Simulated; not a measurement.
Run report: TiRu3O8, single-point calculation

System: TiRu3O8 (Cmmm, 12 atoms in the cell).
Method: DFT, PBE, plane waves, PAW, no spin polarisation.

The structure was made by a generator, so it may or may not be a known phase. Figures and captions count atoms from 1; the log counts them from 0 in places.

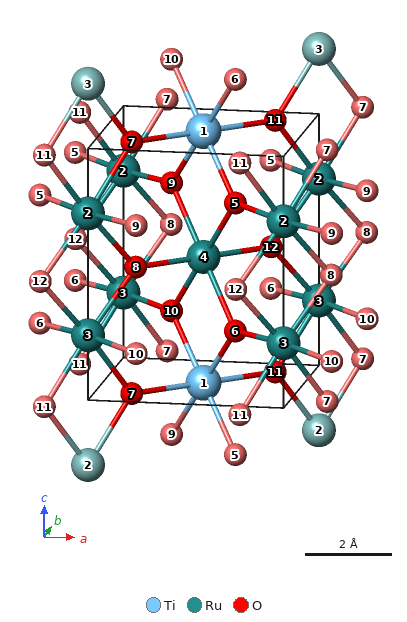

*The input geometry (ball-and-stick view of the cell of the calculation, seen slightly off an axis; neighbours outside the cell are drawn fainter; atoms are numbered from 1 in the order of the input). An atom can appear more than once, as a periodic image.*

Near neighbours in the periodic cell (some may lie outside the picture): Ti has 6 O at 1.97 to 2.03 Å; Ru has 6 O at 1.92 to 2.01 Å; O has 2 Ru at 1.97 to 2.01 Å and 1 Ti at 1.97 to 2.03 Å; O has 3 Ru at 1.92 to 1.98 Å.

**The input**
```yaml
crystal:
  lattice:
    - [3.2644628855, -3.2806741315, 0.0]
    - [3.2644628855, 3.2806741315, 0.0]
    - [0.0, 0.0, 6.000384253]
  atoms:
    - { symbol: Ti, position: [0.5, 0.5, 0.0] }
    - { symbol: Ru, position: [0.0, 0.0, 0.7421912654] }
    - { symbol: Ru, position: [0.0, 0.0, 0.2578087346] }
    - { symbol: Ru, position: [0.5, 0.5, 0.5] }
    - { symbol: O, position: [0.6992686485, 0.3007313515, 0.7544508327] }
    - { symbol: O, position: [0.6992686485, 0.3007313515, 0.2455491673] }
    - { symbol: O, position: [0.1890645691, 0.1890645691, 0.0] }
    - { symbol: O, position: [0.2066555475, 0.2066555475, 0.5] }
    - { symbol: O, position: [0.3007313515, 0.6992686485, 0.7544508327] }
    - { symbol: O, position: [0.3007313515, 0.6992686485, 0.2455491673] }
    - { symbol: O, position: [0.8109354309, 0.8109354309, 0.0] }
    - { symbol: O, position: [0.7933444525, 0.7933444525, 0.5] }
basis:
  ecutwfc: "550 eV"
  xc_grid: 2
kpoints:
  mp_grid: { grid: [4, 4, 3] }
hamiltonian:
  xc: pbe
scf:
  occupations: { method: gaussian, width: 0.1 }
output:
  forces: true
  eigenvalues: true
  stress: true
```

Hardware: 4 threads of Arm Neoverse V2, 24 GiB of memory available, shared host.

Launched with:
```bash
dft run input.yaml --threads 4 --pin off --max-ram 8192MiB --backend cpu --events-out ev --progress --plain --runs-dir out
```

**The program's output**
```
Engine: dft, aarch64-unknown-linux-gnu
Pseudopotentials: kind: paw
Pseudopotential: Ti, paw, valence charge 12, recommended cutoff 420 eV (normal), Ti.paw
Pseudopotential: Ru, paw, valence charge 16, recommended cutoff 420 eV (normal), Ru.paw
Pseudopotential: O, paw, valence charge 6, recommended cutoff 420 eV (normal), O.paw
Functional definition: PBE
  parameter kappa = 0.804
  parameter beta = 0.06672455060314922
  exchange = pbe_x(kappa = kappa, mu = beta*pi^2/3)
  correlation = pbe_c(beta = beta)
Crystal: 12 atoms, lattice volume = 128.524 Å³
Basis set: ecut = 550 eV, 3759 PW (Γ), exchange–correlation on 72×72×96 points (8 copies of the dense FFT grid, shifted against one another)
Bands: 66, of which v1, the nominal top of the filled ones, is band 54 counted from 1 (53 counted from 0)
Symmetry: 8 space group operations
Space group: Cmmm (ITA 65), of the structure as read, at distance tolerance 5.0e-5 Å
k-points: 14 of 48
Non-local potential: Ti, projectors of the file, l = 0: 3, l = 1: 2, l = 2: 3, l = 3: 1
Non-local potential: Ru, projectors of the file, l = 0: 3, l = 1: 2, l = 2: 2, l = 3: 1
Non-local potential: O, projectors of the file, l = 0: 2, l = 1: 2, l = 2: 1
PAW form: soft (Blöchl's): semilocal exchange-correlation on the pseudo side does not see the compensation charge
PAW one-centre angular grid: Ti, 590 points (default); XC on 64 Gauss nodes
PAW one-centre angular grid: Ru, 590 points (default); XC on 64 Gauss nodes
PAW one-centre angular grid: O, 110 points (default); XC on 64 Gauss nodes
Initial density: superposition of atomic densities (neutral atoms: chi_scale 0, normalization atom), corrected by the library's trained network
Initial wavefunctions: pseudopotential atomic-orbital guess
Functional: x = pbe(κ = 0.804, μ = 0.2195149727645171), c = pbe(β = 0.06672455060314922)
SCF iter   1: F=—  HF=-24673.215008 eV  |F-HF|=—  |Δ(HF+E_count)|=         —  Δρ=9.45e-3  dr2=6.01e-2  ethr=1.77e-3  ⟨swp⟩=5.7  Hψ=3224  notcnv=0  defer=3
preconditioner: auto → LDOS  [metal: Δε(μ)=0.059 eV  Ē_g=9.457 eV  σ=0.100 eV  W_gap=0.32  n_scr=36 (ndim 8)  ℏωp=28.6 eV  f_vac=0.041  D(μ)=8.98/eV (n_scr^D=98)  β→1.0]
SCF iter   2: F=—  HF=-24673.215483 eV  |F-HF|=—  |Δ(HF+E_count)|=   4.75e-4  Δρ=6.95e-3  dr2=2.57e-2  ethr=5.57e-5  ⟨swp⟩=2.1  Hψ=1822  notcnv=0  defer=6
SCF iter   3: F=—  HF=-24673.208612 eV  |F-HF|=—  |Δ(HF+E_count)|=   6.87e-3  Δρ=1.05e-3  dr2=1.03e-3  ethr=2.38e-5  ⟨swp⟩=2.0  Hψ=1581  notcnv=0  defer=6
SCF iter   4: F=—  HF=-24673.208538 eV  |F-HF|=—  |Δ(HF+E_count)|=   7.34e-5  Δρ=3.23e-4  dr2=2.07e-4  ethr=9.58e-7  ⟨swp⟩=2.0  Hψ=1286  notcnv=0  defer=6
SCF iter   5: F=—  HF=-24673.208521 eV  |F-HF|=—  |Δ(HF+E_count)|=   1.67e-5  Δρ=1.18e-4  dr2=1.48e-5  ethr=1.92e-7  ⟨swp⟩=2.3  Hψ=1340  notcnv=0  defer=6
SCF iter   6: F=—  HF=-24673.208475 eV  |F-HF|=—  |Δ(HF+E_count)|=   4.67e-5  Δρ=3.92e-5  dr2=3.10e-6  ethr=1.37e-8  ⟨swp⟩=2.1  Hψ=1322  notcnv=0  defer=6
SCF iter   7: F=-24673.208475 eV  HF=-24673.208475 eV  |F-HF|=3.78e-8  |Δ(HF+E_count)|=   9.93e-8  Δρ=8.57e-6  dr2=6.98e-8  ethr=9.26e-11  ⟨swp⟩=8.2  Hψ=4136  notcnv=0
SCF 1 converged in 7 iterations: F = -24673.208475 eV  dr2 = 6.98e-8
  greatest PAW one-centre occupation: 0.999 electrons in one spin orbital (limit 2), on the Ti atom at site 0 (counted from 0), in its partial waves of l = 0
```

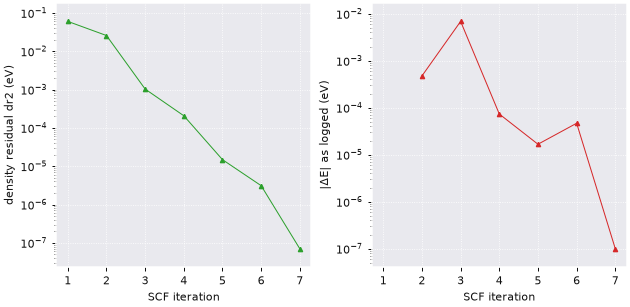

*Convergence of the self-consistent field: density residual dr2 and size of the energy change against the SCF iteration.*

The residual falls at every step.

```
SCF converged after 7 iterations
Free energy (F): -24673.208475 eV
Harris-Foulkes:  -24673.208475 eV  (|F-HF|=3.78e-8)
Internal energy: -24673.161793 eV  (E = F + TS)
E sigma→0 (E₀):  -24673.185134 eV
Entropy (-TS):   -0.046682 eV (-3.890 meV/atom)
Fermi energy:    11.925497 eV
--- Per-component energies (eV) ---
  E_band       = -805.501318
  E_kinetic    = 3194.686393
  E_local      = -8929.559511  (includes V_loc(G=0)·N_el)
  E_nonlocal   = 1419.381252
  E_hartree    = 3101.181143
  E_xc         = -1249.736325
  E_vxc        = -1580.200390  (∫ρ·V_xc dr)
  E_paw        = -12689.060427  (= ΣΔE_a)
  E_vpaw       = -1112.173397  (= ΣTr[D̂ρ^β])
  E_aug_tail   = 0.005127  (compensation charges beyond the density's cutoff)
  E_ewald      = -9520.059445
  E_smearing   = -0.046682  (= −TS)
  E_closure    = -0.000000  (closes the sum)
  Σ components = -24673.208475   (vs F -24673.208475, Δ=0.00e0)
--- Forces (eV/Å), atoms counted from 1 ---
  atom   1  Ti     0.00000000     0.00000000    -0.00000000
  atom   2  Ru    -0.00000000     0.00000000    -0.01628290
  atom   3  Ru     0.00000000     0.00000000     0.01628290
  atom   4  Ru     0.00000000     0.00000000    -0.00000000
  atom   5  O      0.00000000     0.01314827    -0.01684850
  atom   6  O      0.00000000     0.01314827     0.01684850
  atom   7  O     -0.03513390     0.00000000    -0.00000000
  atom   8  O      0.04546318     0.00000000    -0.00000000
  atom   9  O     -0.00000000    -0.01314827    -0.01684850
  atom  10  O     -0.00000000    -0.01314827     0.01684850
  atom  11  O      0.03513390     0.00000000     0.00000000
  atom  12  O     -0.04546318     0.00000000     0.00000000
  max |Σ_I F_I| component: 1.39e-17 eV/Å
--- Stress (GPa, compression-positive) ---
        0.205387      -0.000000      -0.000000
       -0.000000       0.101042       0.000000
       -0.000000       0.000000      -0.316859
  P = ⅓ Tr σ = -0.0035 GPa (-0.035 kbar)
--- Band table (eV; the first three rows and the last of 14) ---
  k-point 0: bands = ["-61.7851", "-61.7674", "-61.7209", "-45.8602", "-32.0166", "-31.8810", "-31.8362", "-31.8158", "-31.7570", "-31.7155", "-31.6349", "-31.6224", "-31.5340", "-22.2692", "-22.0900", "-22.0159", "-8.1119", "-7.1154", "-7.0837", "-6.5927", "-6.4810", "-6.4361", "-6.1116", "-5.9868", "3.6128", "4.1644", "4.8748", "4.9487", "5.1824", "5.5679", "5.9618", "6.0657", "6.2805", "6.3050", "6.4241", "6.5286", "7.4033", "7.4868", "7.6472", "7.6535", "7.9507", "8.1102", "8.7549", "8.8226", "9.4698", "9.7409", "9.8133", "10.2083", "10.3584", "10.7241", "10.8245", "10.9188", "11.4544", "11.5606", "11.7688", "12.6051", "12.6402", "13.3966", "13.6862", "13.9038", "14.5093", "14.9473", "15.2007", "15.5580", "15.7212", "16.1888"]
  k-point 1: bands = ["-61.7815", "-61.7710", "-61.7209", "-45.8603", "-32.0164", "-31.8322", "-31.8250", "-31.8199", "-31.7475", "-31.7252", "-31.6883", "-31.6257", "-31.5340", "-22.2734", "-22.0903", "-22.0159", "-7.9276", "-7.1915", "-7.0612", "-6.7276", "-6.4434", "-6.3255", "-6.1733", "-6.0996", "3.7947", "4.4768", "4.9844", "5.1880", "5.1991", "5.4406", "5.5231", "5.6040", "6.1921", "6.2085", "6.3466", "6.9144", "7.3885", "7.5898", "7.7472", "8.0859", "8.2858", "8.3781", "8.6337", "8.6889", "8.8543", "8.9643", "9.1316", "10.1826", "10.4495", "10.6062", "11.0849", "11.4705", "11.5159", "11.8003", "11.8063", "12.3335", "12.9634", "13.1220", "13.7240", "14.1500", "14.4088", "15.0621", "15.1161", "15.3947", "15.9362", "16.2316"]
  k-point 2: bands = ["-61.7850", "-61.7674", "-61.7210", "-45.8602", "-32.0167", "-31.8797", "-31.8356", "-31.8167", "-31.7587", "-31.7161", "-31.6328", "-31.6233", "-31.5349", "-22.2690", "-22.0906", "-22.0165", "-7.9360", "-7.2997", "-6.9806", "-6.7043", "-6.4930", "-6.2470", "-6.1959", "-6.1197", "3.9377", "4.5801", "4.7508", "5.1583", "5.2633", "5.2827", "5.4866", "5.5778", "6.2303", "6.5872", "6.7841", "7.0911", "7.2927", "7.5202", "7.5975", "7.9875", "8.0747", "8.2249", "8.3059", "8.6545", "8.7645", "8.8988", "9.3882", "10.0664", "10.7389", "11.1002", "11.2170", "11.2625", "11.2790", "11.5215", "11.9911", "12.0439", "12.9500", "13.5016", "13.8959", "14.0878", "14.3202", "14.5490", "14.7286", "15.9306", "15.9967", "16.6001"]
  k-point 13: bands = ["-61.7814", "-61.7710", "-61.7210", "-45.8602", "-32.0178", "-31.8334", "-31.8249", "-31.8206", "-31.7475", "-31.7257", "-31.6877", "-31.6261", "-31.5339", "-22.2729", "-22.0920", "-22.0181", "-7.6536", "-7.1572", "-6.9642", "-6.7351", "-6.5706", "-6.4250", "-6.2699", "-6.2172", "3.8215", "4.4478", "4.9374", "5.1157", "5.1532", "5.1641", "5.4717", "5.6282", "6.0829", "6.8526", "7.2036", "7.2781", "7.6015", "7.6545", "7.7271", "8.1311", "8.1397", "8.1602", "8.2051", "8.6195", "8.6728", "8.9802", "9.1941", "9.2815", "10.4629", "11.0232", "11.2063", "11.3962", "11.7674", "11.7824", "11.7846", "12.0758", "12.4675", "13.1682", "13.5325", "14.1062", "15.1052", "15.3809", "15.4980", "15.6095", "15.6884", "15.8996"]
```

**Results in brief**

| quantity | value |
| --- | --- |
| outcome | converged |
| space group (tolerance 0.01 Å) | Cmmm (65) |
| electrons treated | 108 |
| free energy | −24673.2085 eV |
| Fermi energy | 11.925 eV |
| gap on the k-point mesh | none (metallic) |
| pressure | 0.00 GPa |
| largest force (length of the vector) | 0.045 eV/Å |
| wall time | 2.3 s (CPU time 8.4 s) |
| peak memory | 0.65 GiB |

**Remarks**

Settings chosen away from the usual ones: basis.xc_grid set to 2; basis.ecutwfc set to 550 eV (from 420); kpoints.mp_grid.grid set to [4, 4, 3] (from [8, 8, 6]). These settings are looser than, or depart from, a standard set-up, so the numbers are not reference values for this system.
